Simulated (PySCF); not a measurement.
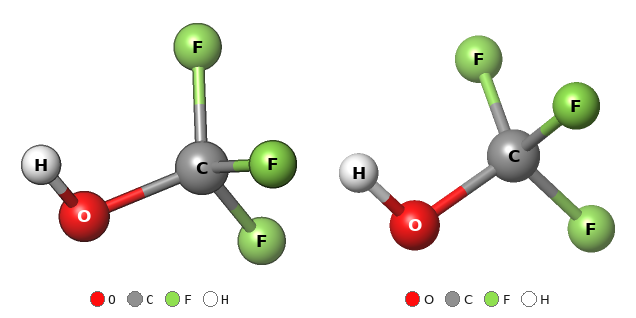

The same structure drawn twice, from different directions.

Describe the molecule.

Formula CHF₃O. Its SMILES string is `OC(F)(F)F`. It has no ring. Among its groups: alcohol, C–F bond. Coordination: 1 O bent; 1 C tetrahedral.

More results for the same structure follow; atom numbers are the same in all pictures, views and colours differ. Computed geometry: PBE0-D3(BJ)/def2-SVP optimisation. No frequency run is at hand to confirm it as a minimum.

**Shape**

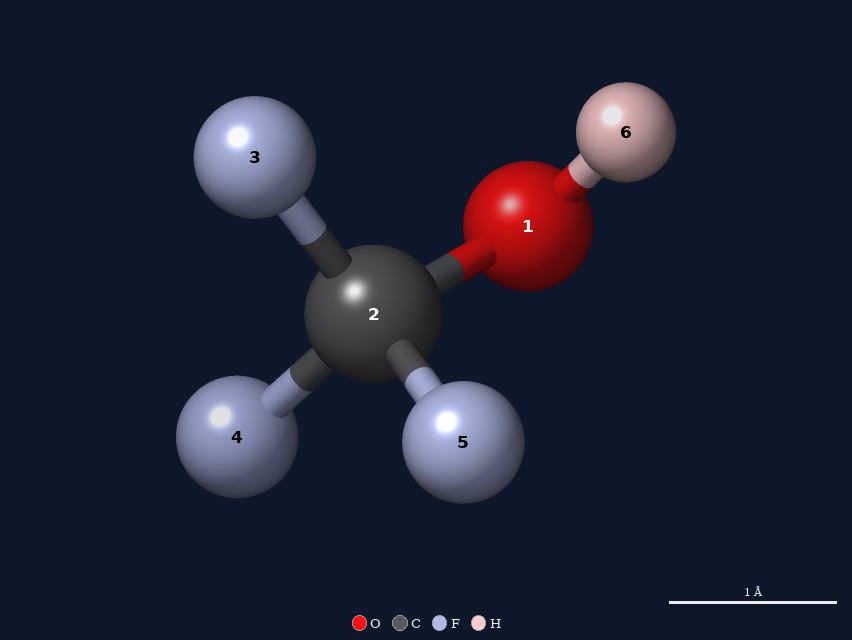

Numbered structure. No frequency run is at hand to confirm it as a minimum.

List the bonds and their lengths.

| bond | length (Å) | order |
| --- | --- | --- |
| O1–C2 | 1.338 | single |
| O1–H6 | 0.966 | single |
| C2–F3 | 1.337 | single |
| C2–F4 | 1.318 | single |
| C2–F5 | 1.337 | single |

**Quadrupole coupling**

No frequency run is at hand to confirm it as a minimum. Electric field gradients from the ground-state density, PBE0/cc-pVTZ (PySCF 2.14.0), non-relativistic apart from any core potentials.

Give the largest field-gradient component, the quadrupole coupling constant and the asymmetry for 17O at O1 (Q = −25.6 mb), 2H at H6 (Q = 2.86 mb).

```
atom  V_zz (a.u.)  e²qQ/h (MHz)     η
  O1       −1.721         10.35  1.00
  H6        0.455         0.306  0.13
```

**Electronic properties**

No frequency run is at hand to confirm it as a minimum. Level of theory: PBE0/aug-cc-pVDZ, gas phase (PySCF 2.14.0).

What is the dipole moment?

1.94 D.

Estimate the LUMO energy (Kohn–Sham orbital).

−0.35 eV.

Estimate the HOMO energy (Kohn–Sham orbital).

−10.59 eV.

**NMR shielding**

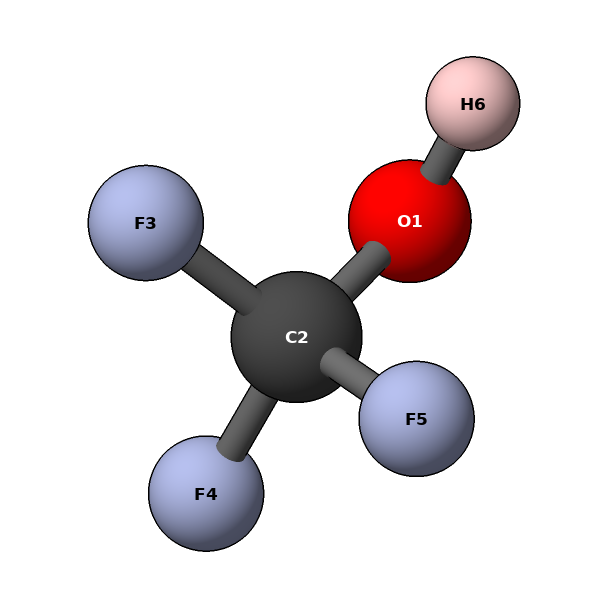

No frequency run is at hand to confirm it as a minimum. Level of theory: GIAO PBE0/aug-cc-pVDZ NMR shielding, non-relativistic, gas phase (PySCF 2.14.0). Principal shieldings σ11 ≤ σ22 ≤ σ33, span Ω = σ33 − σ11, skew κ = 3(σiso − σ22)/Ω.

Give the shielding tensors of the C atoms.

| atom | σ11 | σ22 | σ33 | σiso | Ω | κ |
| --- | --- | --- | --- | --- | --- | --- |
| C2 | 65.0 | 71.4 | 76.0 | 70.8 | 10.9 | −0.16 |

Shieldings and span in ppm.

**Charges**

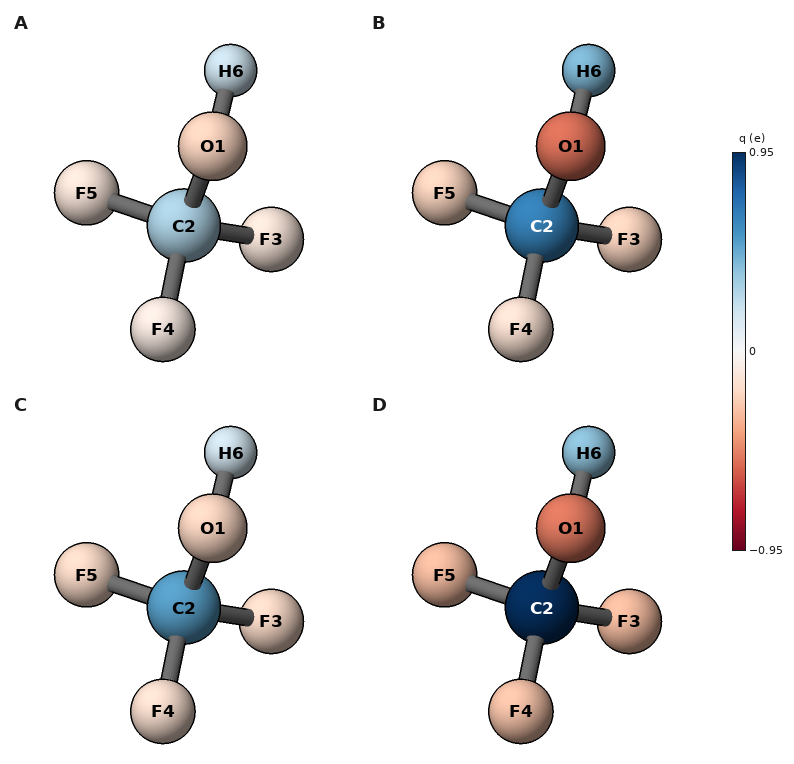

Atomic charges of one calculation by 4 schemes, on one colour scale. No frequency run is at hand to confirm it as a minimum. Method: PBE0/cc-pVDZ (PySCF 2.14.0).

The schemes are ESP-fitted, Hirshfeld, IAO, Mulliken. Which panel shows which?

A Hirshfeld, B ESP-fitted, C Mulliken, D IAO.

List the charges (e), one line for each set of equivalent atoms. Atoms whose distances differ by more than 0.02 Å in this geometry are listed apart.

| atom | Hirshfeld | ESP-fitted | Mulliken | IAO |
| --- | --- | --- | --- | --- |
| O1 | −0.20 | −0.51 | −0.20 | −0.49 |
| C2 | 0.30 | 0.64 | 0.52 | 0.95 |
| F3 | −0.10 | −0.20 | −0.17 | −0.29 |
| F4 | −0.08 | −0.14 | −0.14 | −0.26 |
| F5 | −0.10 | −0.20 | −0.17 | −0.29 |
| H6 | 0.19 | 0.42 | 0.17 | 0.38 |

Mulliken values depend strongly on the basis set and can even reverse the polarity of a bond.

Wall time of the runs with 6 atoms in the input: PBE0/cc-pVDZ NMR shielding, 3.9 s; PBE0/aug-cc-pVDZ NMR shielding, 6.3 s; PBE0/cc-pVTZ NMR shielding, 11 s; PBE0-D3(BJ)/def2-SVP geometry optimisation, 15 s. They ran on one thread of Arm Neoverse V1. Each time covers all that its run computed. The hosts were shared with other jobs.
